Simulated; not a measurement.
# Pd(100) / 1 layer Pt(100) / Pd(100): conductance against the smearing width, part 2 of 2

Wanted: the least effort in the smearing width that serves for the transmission of Pd(100) / 1 layer Pt(100) / Pd(100).

unnamed code; plane-wave DFT, PBE, PAW files; ballistic transport by layer matching (Landauer), zero bias.

So far, junction conductance per cell (G₀): step 4 (rung 3) 1.29. Also lead conductance per cell (G₀): step 4 1.54.

## 5. Rung 4 (continued)

Per spin. Table of transmission, zone mean by energy, zero at the Fermi level:

```
energy (eV)  transmission, zone mean
     -0.270                     2.10
     -0.234                     2.22
     -0.198                     2.21
     -0.162                     2.15
     -0.126                     1.93
     -0.090                     1.88
     -0.054                     1.63
     -0.018                     1.45
      0.018                     1.35
      0.054                     1.17
      0.090                     1.04
      0.126                    0.962
      0.162                    0.877
      0.198                    0.840
      0.234                    0.832
      0.270                    0.661
```

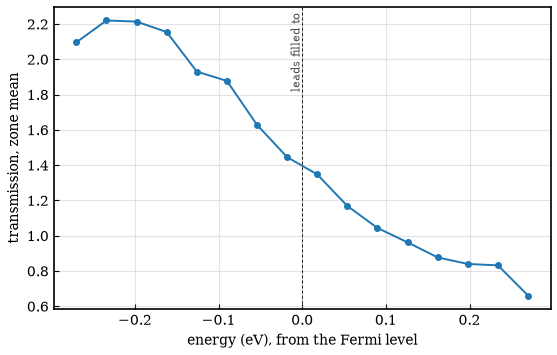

Transmission, zone mean against energy.

The conductance of the junction is 1.4e15 S/m², 8.1 % over the 1.3e15 S/m² of the last finished run, within the error estimates, leads' steps apart, of 11 and 11 %.

## 6. Rung 5

This rung of a ladder sets the smearing width to 0.025 eV.

File input.yaml:

```yaml
crystal:
  lattice:
    - [2.7505039575, 0.0, 0.0]
    - [0.0, 2.7505039575, 0.0]
    - [0.0, 0.0, 19.4973959618]
  atoms:
    - { symbol: Pd, position: [0.0, 0.0, 0.0498758912] }
    - { symbol: Pd, position: [0.5, 0.5, 0.1496276737] }
    - { symbol: Pd, position: [0.0, 0.0, 0.2493794561] }
    - { symbol: Pd, position: [0.5, 0.5, 0.3491312385] }
    - { symbol: Pt, position: [0.0, 0.0, 0.4501241088] }
    - { symbol: Pd, position: [0.5, 0.5, 0.551116979] }
    - { symbol: Pd, position: [0.0, 0.0, 0.6508687615] }
    - { symbol: Pd, position: [0.5, 0.5, 0.7506205439] }
    - { symbol: Pd, position: [0.0, 0.0, 0.8503723263] }
    - { symbol: Pd, position: [0.5, 0.5, 0.9501241088] }
kpoints:
  mp_grid: { grid: [11, 11, 2] }
hamiltonian:
  xc: pbe
scf:
  occupations: { method: fermi_dirac, width: 0.025 }
output:
  transmission:
    leads: [[0, 1]]
    kmesh: [18, 18]
    e_range: [-0.27, 0.27]
    de: 0.036
```

On the command line:

```console
$ dft run input.yaml --threads 4 --pin off --max-ram 8192MiB --backend cpu --events-out ev --progress --plain --runs-dir out
```

Numbers of over 12 decimals in the logs are rounded to 6 here.

The log of the run:

```text
[...]
Crystal: 10 atoms, lattice volume = 147.503 Å³
Basis set: ecut = 420 eV, 2949 PW (Γ)
Bands: 108, of which v1, the nominal top of the filled ones, is band 90 counted from 1 (89 counted from 0)
Symmetry: 16 space group operations
[...]
k-points: 42 of 242
[...]
--- Transmission ---
  basis      : 69 plane waves across, 33 finite elements along
  points     : 55, standing for a mesh of 18 x 18
[...]
filled         : 1.1 meV under the level at which it is neutral
    channels       : 1.669753e0 a spin
[...]
slowest decay  : 0.0369 /Å at (0.5000, 0.0000)
  junction   : crystal 0 to crystal 0, -0.70 to 16.85 Å
    transmission   : 1.407178e0 a spin
[...]
resistance     : 1.0442e-4 Ω µm² beyond half of each lead's own
[key lines of the parts left out:]
SCF converged after 8 iterations
Free energy (F): -75278.558242 eV
Fermi energy:    20.228161 eV
```

It took 39 s on 4 threads of Arm Neoverse V2, shared host; peak memory 0.86 GiB.

Numbers from this step:

| Quantity | Value |
| --- | --- |
| free energy | -75278.5582 eV |
| energy at zero smearing | -75278.5342 eV |
| Fermi energy | 20.23 eV |
| step of the lead's potential | 6.6 meV |
| ballistic conductance of the lead | 1.77e15 S/m² |
| estimated errors of the lead's conductance | 0, 11.1, 0.3 % (band edges, k-mesh, distance from neutral) |
| lead conductance per cell | 1.727 G₀ |
| conductance of the junction | 1.49e15 S/m² |
| junction conductance per cell | 1.457 G₀ |
| estimated errors of the junction's conductance | 0.5, 2.6, 10.8, 6.3, 0.3 % (energy step, band edges, k-mesh, leads' steps, distance from neutral) |
| area resistance that the stack adds (contact term taken off, spin by spin) | 0.1044 fΩ m² |

The conductance of the junction is 1.5e15 S/m², 4.2 % over the 1.4e15 S/m² of the last finished run, within the error estimates, leads' steps apart, of 11 and 11 %.

## 7. All levels side by side

Times are for 4 threads of Arm Neoverse V2, shared host. The runs compared:

```
no.  rung (eV)  conductance of the junction (S/m²)  area resistance that the stack adds (contact term taken off, spin by spin) (fΩ m²)  time  memory (GiB)
  1      0.025                             1.49e15                                                                              0.1044  39 s          0.86
  2       0.05                             1.43e15                                                                              0.1099  36 s          0.85
  3        0.1                             1.33e15                                                                              0.1188  38 s          0.85
```

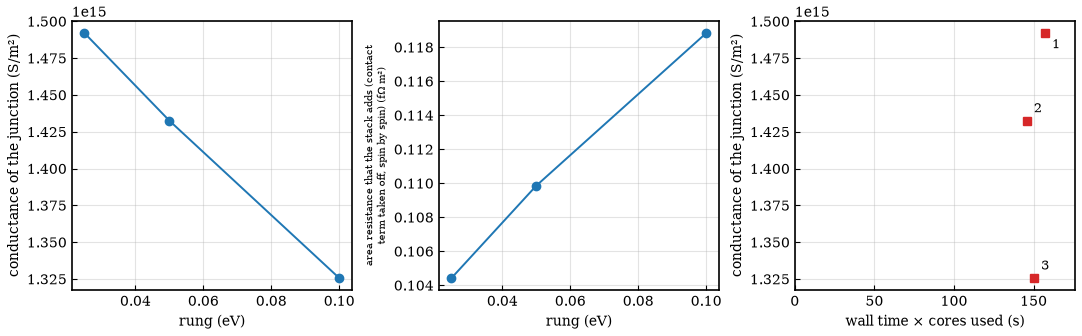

The series as plots; the last panel sets the first result against cost, with the runs numbered as in the table.

The runs together. Table of transmission, zone mean by energy, zero at the Fermi level:

```
energy (eV)  0.025   0.05    0.1
     -0.270   2.15   2.10   2.17
     -0.234   2.18   2.22   2.17
     -0.198   2.19   2.21   2.19
     -0.162   2.21   2.15   1.98
     -0.126   2.01   1.93   1.88
     -0.090   1.90   1.88   1.63
     -0.054   1.66   1.63   1.42
     -0.018   1.46   1.45   1.39
      0.018   1.41   1.35   1.23
      0.054   1.24   1.17   1.08
      0.090   1.09   1.04   1.01
      0.126   1.02  0.962  0.869
      0.162  0.873  0.877  0.846
      0.198  0.852  0.840  0.828
      0.234  0.832  0.832  0.669
      0.270  0.673  0.661  0.575
```

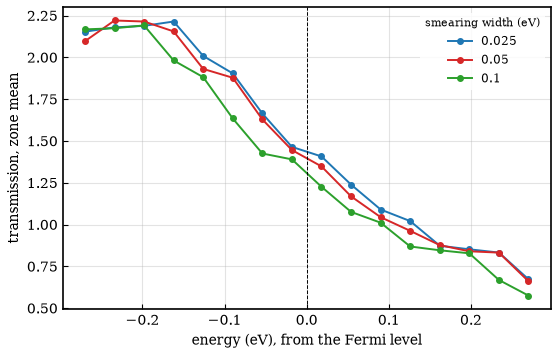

Transmission, zone mean against energy.

## 8. Summary of results

```json
{
 "conductance, smearing width 0.1": "1.326×10¹⁵ S/m²",
 "conductance, smearing width 0.05": "1.433×10¹⁵ S/m²",
 "conductance, smearing width 0.025": "1.492×10¹⁵ S/m²"
}
```

Over the ladder the conductance spans 124 %. Distance from the last rung (0.025, 39 s): 0.4: 55 % in 33 s; 0.2: 27 % in 36 s; 0.1: 11 % in 38 s; 0.05: 4.0 % in 36 s. From 0.025 on, every rung lies within 2 % of the last, so this ladder doesn't show convergence. The area resistance, a difference of two terms and so more sensitive, spans 0.104 to 0.119 fΩ m² over the rungs at advised settings. The last rung is a reference, not a proven limit, and errors from the settings that all rungs share don't show in this ladder. Spin-orbit coupling is left out, which matters for Pt. Among the rungs at advised settings, the program's error estimate for the conductance, leads' steps apart, is near 11 %. Pt(100) is compressed by 0.82 % in plane to fit Pd(100).

[Logs are printed without paths, hosts, clocks, repeated set-up lines and the standing remarks that a program may print on its own settings, such as how far it seeks lower states.]

[Hosts, paths, dates, database ids (printed as entryN), source tags and the programs' standing remarks are cut or masked in the printed files.]
